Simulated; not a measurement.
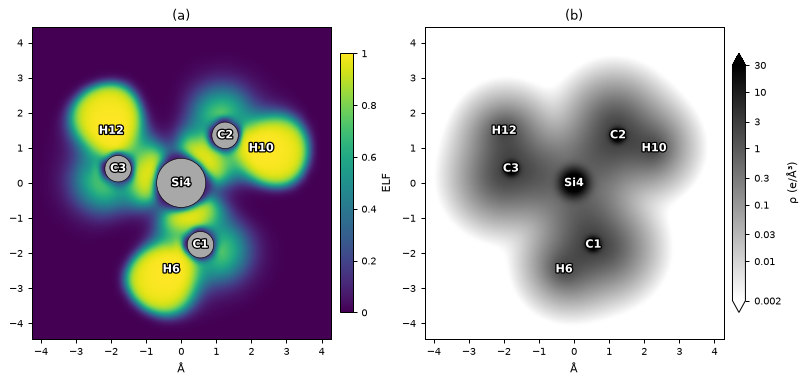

Figure. C$_{3}$H$_{9}$Si (charge +1). (a) ELF; (b) electron density on the plane of atoms Si4, C2 and H10. Grey discs cover the atomic cores in the ELF map.

Geometry: B3LYP/6-31G*.

Computed with isolated molecule in a Gaussian basis; Kohn-Sham density functional theory, functional PBE0.

Input file:

```
crystal:
  periodic: [false, false, false]
  atoms:
    - {symbol: C, position_ang: [0.387915, 1.995513, 1.376871]}
    - {symbol: C, position_ang: [1.094777, 0.505450, -1.359471]}
    - {symbol: C, position_ang: [-1.872726, 1.569347, -0.840193]}
    - {symbol: Si, position_ang: [-0.130027, 1.356713, -0.274244]}
    - {symbol: H, position_ang: [0.781000, 1.171059, 1.989921]}
    - {symbol: H, position_ang: [-0.426801, 2.484098, 1.918465]}
    - {symbol: H, position_ang: [1.217968, 2.707575, 1.259508]}
    - {symbol: H, position_ang: [0.740097, -0.506818, -1.602885]}
    - {symbol: H, position_ang: [1.175743, 1.036610, -2.319397]}
    - {symbol: H, position_ang: [2.087866, 0.436034, -0.906966]}
    - {symbol: H, position_ang: [-2.559410, 1.097009, -0.122337]}
    - {symbol: H, position_ang: [-2.051607, 1.148455, -1.833499]}
    - {symbol: H, position_ang: [-2.134779, 2.637578, -0.851484]}
basis:
  gaussian:
    orbitals: def2-TZVPD
output: {forces: true, orbitals: {seedname: orbitals}}
hamiltonian:
  xc: pbe0
total_charge: 1
```

Launched as:

```sh
dft run input.yaml --threads 1 --pin off --max-ram 2610MiB --events-out events.jsonl --progress --plain --runs-dir runs
```

### What do the fields say about this system?

- Atoms in the plane: C, Si and H.
- C–Si (1.84 Å): ρ is about 1 e/Å³ halfway; the ELF peaks at about 0.95 between the atoms; a covalent bond.
- C–H (1.09 Å): ρ is about 2 e/Å³ halfway; the ELF climbs to about 1 towards the hydrogen, as it does in any bond to H: a covalent bond by its length.

Time and hardware: the run behind this (13 atoms in its input) took 14 s of wall time on one thread of AMD EPYC 7R43 (Zen 3). The host was shared, so the time is rough. The program was a development build.
